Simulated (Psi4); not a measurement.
**Si2H3F (SMILES F[Si][SiH3]): UM06-L/def2-SVPD**

What is the vertical triplet–singlet gap of Si2H3F at UM06-L/def2-SVPD? 

Program for the calculation: Psi4 1.11.

**1. The molecule**

Si2H3F has 6 atoms, charge 0, and is taken as a triplet. As SMILES, `F[Si][SiH3]`. Geometry: relaxed at GFN2-xTB.

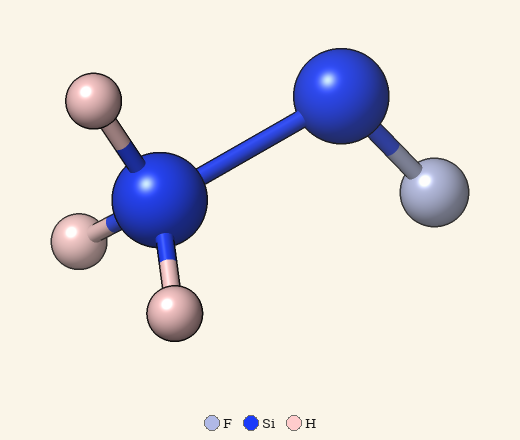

The structure, seen from a chosen angle (fluorine light blue, silicon blue, hydrogen pink).

**2. A single-point energy at UM06-L/def2-SVPD**

Contents of calc.in:

```
memory 1.6 GB

molecule {
  0 3
  F      0.305600    -2.264910     1.255600
  Si     1.182750    -1.160380     0.372400
  Si    -0.176850     0.540110    -0.272780
  H     -1.296890     0.179960    -1.156100
  H      0.771310     1.376770    -1.009080
  H     -0.785920     1.328460     0.809960
  symmetry c1
  no_reorient
  no_com
}

set {
  basis def2-SVPD
  reference uks
  puream true
  e_convergence 1e-09
  d_convergence 1e-08
  scf_type pk
  dft_radial_points 99
  dft_spherical_points 590
  maxiter 200
}

energy_value = energy("m06-l")
```

Command:

```console
$ psi4 -i calc.in -o calc.out -n 1
```

calc.out:

```text
[...]
  Running in c1 symmetry.
[...]
  Nuclear repulsion =  132.965292027693152
[...]
  Multiplicity = 3
[...]
  Nalpha       = 21
  Nbeta        = 19
[...]
    Number of basis functions: 95
[...]
   @UKS iter   1:  -680.21346038813999   -3.42077e-01   4.74421e-03 ADIIS/DIIS
[...]
   @UKS iter  13:  -680.30856273531788   -7.95808e-12   5.45873e-09 DIIS
[...]
   @S^2 Observed:                2.004442437E+00
[...]
    Orbital Energies [Eh]
    ---------------------
    Alpha Occupied:
       1A    -65.865958     2A    -65.829201     3A    -24.504433
       4A     -5.297355     5A     -5.267716     6A     -3.610718
       7A     -3.608889     8A     -3.608832     9A     -3.580273
      10A     -3.577424    11A     -3.577191    12A     -1.143792
      13A     -0.553450    14A     -0.485467    15A     -0.401280
      16A     -0.397964    17A     -0.380543    18A     -0.340053
      19A     -0.338289    20A     -0.242802    21A     -0.169905
    Alpha Virtual:
      22A     -0.048446    23A      0.008127    24A      0.022132
      25A      0.023350    26A      0.039679    27A      0.072448
[...]
  @UKS Final Energy:  -680.30856273531788
   => Energetics <=
    Nuclear Repulsion Energy =            132.9652920276931525
    One-Electron Energy =               -1207.7220002675107935
    Two-Electron Energy =                 447.8334535635430029
    DFT Exchange-Correlation Energy =     -53.3853080590431901
    Empirical Dispersion Energy =           0.0000000000000000
    VV10 Nonlocal Energy =                  0.0000000000000000
    Total Energy =                       -680.3085627353178779
[...]
 Multipole Moments:
 ------------------------------------------------------------------------------------
     Multipole            Electronic (a.u.)      Nuclear  (a.u.)        Total (a.u.)
 ------------------------------------------------------------------------------------
 L = 1.  Multiply by 2.5417464519 to convert [e a0] to [Debye]
 Dipole X            :        -29.1747238           29.3313841            0.1566602
 Dipole Y            :         49.9317108          -49.4782834            0.4534274
 Dipole Z            :        -21.7384490           21.4292297           -0.3092193
 Magnitude           :                                                    0.5707498
[...]
```

Run time: 41 s. Hardware: 1 thread of Intel Xeon 6975P-C (Granite Rapids), shared host; peak memory 0.86 GiB.

**3. The singlet: energy and gradient at M06-L/def2-SVPD**

Contents of fh3si2.xyz:

```xyz
6
FH3Si2
F      0.305600    -2.264910     1.255600
Si     1.182750    -1.160380     0.372400
Si    -0.176850     0.540110    -0.272780
H     -1.296890     0.179960    -1.156100
H      0.771310     1.376770    -1.009080
H     -0.785920     1.328460     0.809960
```

Contents of fh3si2_ase.py:

```python
import numpy as np
from ase.calculators.psi4 import Psi4
from ase.io import read

mol = read('fh3si2.xyz')
calc = Psi4(atoms=mol, method='m06-l', basis='def2-SVPD', memory='1600MB', num_threads=1, charge=0, multiplicity=1, label='calc')
calc.psi4.set_options({'puream': True, 'e_convergence': 1e-09, 'd_convergence': 1e-08, 'scf_type': 'pk', 'dft_radial_points': 99, 'dft_spherical_points': 590})
mol.calc = calc

forces = mol.get_forces()
print(f'energy: {mol.get_potential_energy():.6f} eV')
print('forces / eV A^-1')
print(np.round(forces, 5))
```

Command:

```console
$ python fh3si2_ase.py
```

calc.dat:

```text
[...]
  Running in c1 symmetry.
[...]
  Nuclear repulsion =  132.965292027693152
[...]
  Multiplicity = 1
[...]
  Nalpha       = 20
  Nbeta        = 20
[...]
    Number of basis functions: 95
[...]
   @RKS iter   1:  -680.24971874494327   -3.78334e-01   4.80202e-03 ADIIS/DIIS
[...]
   @RKS iter  12:  -680.33838448186225   -6.59384e-12   9.14308e-09 DIIS
[...]
    Orbital Energies [Eh]
    ---------------------
    Doubly Occupied:
       1A    -65.870049     2A    -65.798701     3A    -24.506888
       4A     -5.299244     5A     -5.242758     6A     -3.615989
       7A     -3.610740     8A     -3.603624     9A     -3.553056
      10A     -3.552934    11A     -3.552425    12A     -1.144566
      13A     -0.541618    14A     -0.480034    15A     -0.399620
      16A     -0.396041    17A     -0.367096    18A     -0.334846
      19A     -0.331575    20A     -0.201414
[...]
  @RKS Final Energy:  -680.33838448186225
   => Energetics <=
    Nuclear Repulsion Energy =            132.9652920276931525
    One-Electron Energy =               -1207.9623651335889463
    Two-Electron Energy =                 448.0367221128759638
    DFT Exchange-Correlation Energy =     -53.3780334888423553
    Empirical Dispersion Energy =           0.0000000000000000
    VV10 Nonlocal Energy =                  0.0000000000000000
    Total Energy =                       -680.3383844818622492
[...]
 Multipole Moments:
 ------------------------------------------------------------------------------------
     Multipole            Electronic (a.u.)      Nuclear  (a.u.)        Total (a.u.)
 ------------------------------------------------------------------------------------
 L = 1.  Multiply by 2.5417464519 to convert [e a0] to [Debye]
 Dipole X            :          2.1902680           -2.2961328           -0.1058648
 Dipole Y            :         -5.7771560            6.2376681            0.4605121
 Dipole Z            :          2.8271184           -3.0727639           -0.2456455
 Magnitude           :                                                    0.5325603
[...]
  -Total Gradient:
     Atom            X                  Y                   Z
    ------   -----------------  -----------------  -----------------
       1        0.006663059246    -0.006551895809     0.002126430968
       2       -0.031903852561     0.028907239876    -0.008629743873
       3        0.025166068520    -0.012718427288     0.000886408870
       4        0.005181356665     0.003442082231     0.007698976432
       5       -0.006447848566    -0.007612181464     0.006090726872
       6        0.001085568864    -0.005781381219    -0.007928385774
[...]
```

On the terminal:

```text
Memory set to   1.490 GiB by Python driver.
  Threads set to 1 by Python driver.

  Memory set to   1.490 GiB by Python driver.
  Threads set to 1 by Python driver.
energy: -18512.950407 eV
forces / eV A^-1
[[-0.34263  0.33691 -0.10935]
 [ 1.64056 -1.48647  0.44376]
 [-1.29409  0.65401 -0.04558]
 [-0.26644 -0.177   -0.3959 ]
 [ 0.33156  0.39143 -0.3132 ]
 [-0.05582  0.29729  0.40769]]
```

Run time: 34 s. Hardware: 1 thread of Intel Xeon 6975P-C (Granite Rapids), shared host; peak memory 0.89 GiB.

**4. Outcome**

At UM06-L/def2-SVPD:

| quantity | value |
| --- | --- |
| triplet: total energy | -680.30856 Eh |
| triplet: dipole moment | 1.45 D |
| triplet: HOMO energy (highest over α and β) | -4.62 eV |
| triplet: ⟨S²⟩ | 2.004 |
| singlet: total energy | -680.33838 Eh |
| singlet: dipole moment | 1.35 D |
| singlet: HOMO energy | -5.48 eV |
| singlet: LUMO energy | -3.82 eV |
| singlet: HOMO–LUMO gap | 1.66 eV |
| singlet: largest force on an atom | 2.258 eV/Å |
| vertical energy of the singlet above the triplet | -0.811 eV |

**Reading.** At this shape the singlet lies 0.81 eV (78.3 kJ/mol) below the triplet.
